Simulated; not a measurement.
# CH3LiO2: what the fields show

```yaml
atoms:
  - { symbol: C, position_ang: [0.0508, -1.1738, 0.6562] }
  - { symbol: Li, position_ang: [-1.4787, -1.2225, -0.7769] }
  - { symbol: O, position_ang: [-0.7152, -0.1568, 0.5523] }
  - { symbol: O, position_ang: [-0.0679, -2.2193, -0.0682] }
  - { symbol: H, position_ang: [-3.0606, -0.9205, -2.0734] }
  - { symbol: H, position_ang: [0.8725, -1.1476, 1.4263] }
  - { symbol: H, position_ang: [-2.8368, -1.6251, -2.2820] }
```

Geometry: BLYP-D3(BJ)/def2-SVP.

Method: isolated molecule in a Gaussian basis; Kohn-Sham density functional theory, functional PBE0.

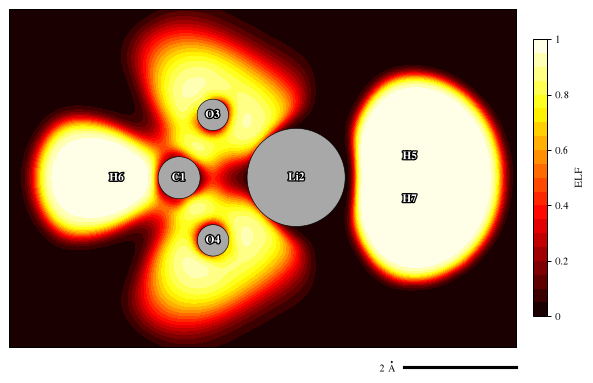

Figure 1. Electron localisation function on the molecular plane. Grey discs cover the atomic cores.

Question: What do the fields say about this system?

Answer: Atoms in the plane: C, Li, O and H.
C–O (1.28 Å): the ELF peaks at about 0.85 between the atoms (a polar covalent bond).
Li–O (1.87 Å): the ELF peaks at about 0.85 in the valence shell of O, 0.6 Å from its nucleus, and falls to about 0.10 next to Li (an ionic contact with no shared pair).
C–Li (2.10 Å): the ELF is about 0.15 at the midpoint.
H–H (0.77 Å): the ELF is about 1 at the midpoint.
C–H (1.13 Å): the ELF climbs to about 1 towards the hydrogen, as it does in any bond to H: an ordinary covalent bond to hydrogen.

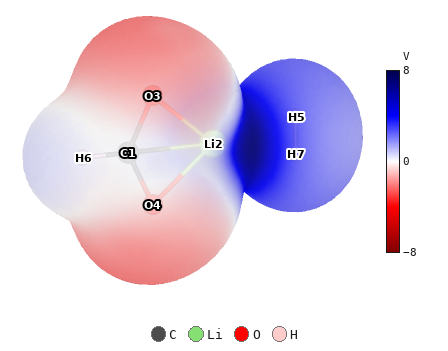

Figure 2. The molecular electrostatic potential painted on the density surface at 0.002 e/bohr³, seen at a tilt; the colour scale runs from red (negative) to blue (positive).

Question: Describe the electrostatic potential map.

Answer: The most negative region (about −2.0 V) lies over O3 and O4, the most positive (about +6.9 V) over Li2.

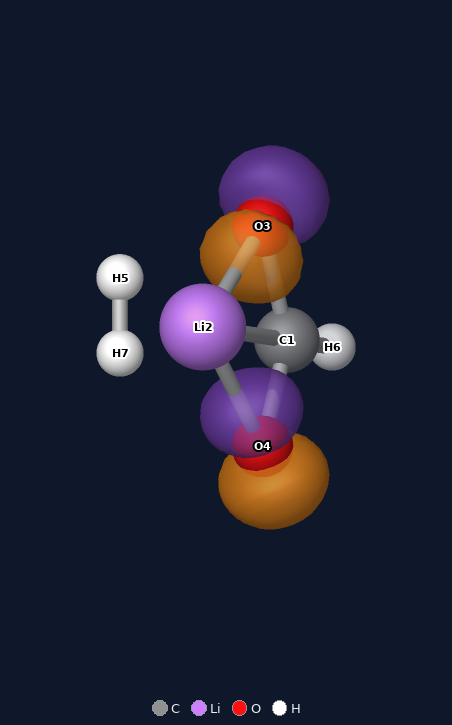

Figure 3. One frontier orbital at ±0.3 Å⁻³ᐟ² (orange and purple are the two phases), seen at an oblique angle.

Question: Which orbital is it: HOMO or LUMO?

Answer: The HOMO, at −7.75 eV. It lies mainly on O4 (about 45 %), O3 (about 45 %) and C1 (about 10 %); it is symmetric in the molecular plane (an in-plane orbital: σ, lone-pair or in-plane π type); largely a combination of lone pairs on O4 and O3.

Timing: the run behind this (7 atoms in its input) took 4.5 s of wall time on one thread of Arm Neoverse V2. The command was `dft run input.yaml --threads 1 --pin off --max-ram 2610MiB --events-out events.jsonl --progress --plain --runs-dir runs`. The host was shared, so the time is rough. The program was a development build.
